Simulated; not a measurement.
# H-GeGe-H chair bilayer: electron bands in an electric field

H-GeGe-H chair bilayer; a = 4.046 Å in the plane. Calculated with the PBE functional (a plane-wave cutoff of 420 eV and 12 × 12 × 1 k-points). The field stands at right angles to the layer. Each panel has its zero at its own valence-band top.

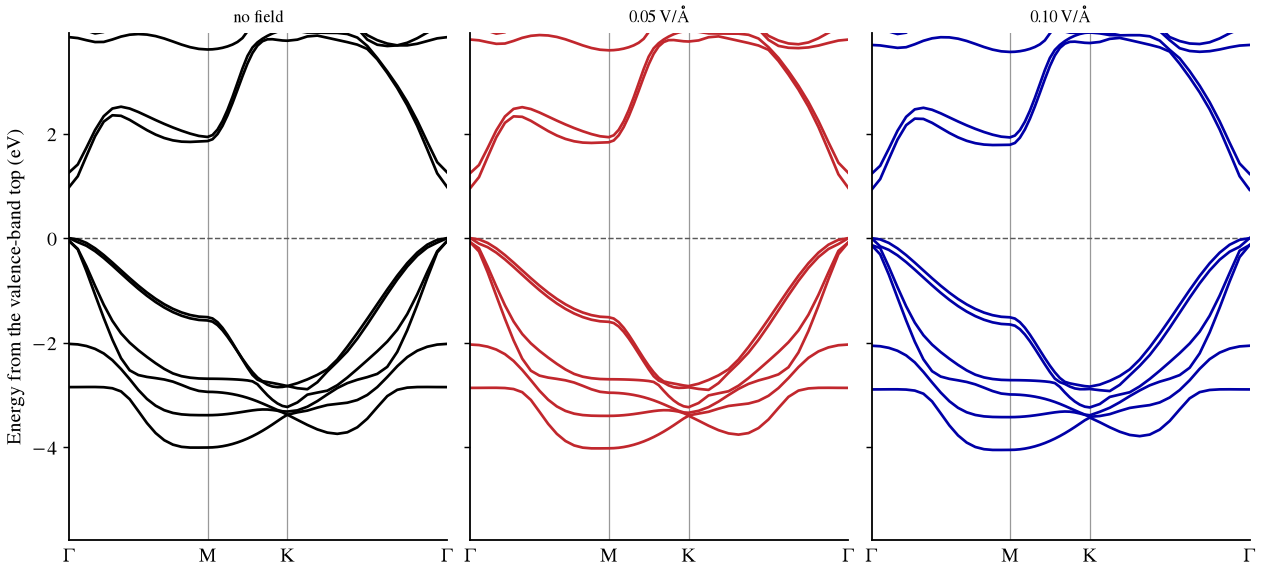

| field | gap on the path (eV) | smallest vertical gap (eV) | valence top | conduction bottom |
| --- | --- | --- | --- | --- |
| no field | 0.98 | 0.98 | Γ | Γ |
| 0.05 V/Å | 0.96 | 0.96 | Γ | Γ |
| 0.10 V/Å | 0.93 | 0.93 | Γ | Γ |

The gap on this path is largest with no field, 0.98 eV, and smallest with 0.10 V/Å, 0.93 eV. Gaps from PBE tend to fall short of measured ones, often by a third or more. Spin–orbit coupling isn't included.

Run times and hardware (PBE-D3(BJ), GeH, 8 atoms, k-mesh 12×12×1, cutoff 420 eV), all on 4 threads of Arm Neoverse V1, shared host:

| run | runs | wall time |
| --- | --- | --- |
| SCF, bands and DOS | 1 | 49 s |
| SCF and bands | 2 | 18 s each |
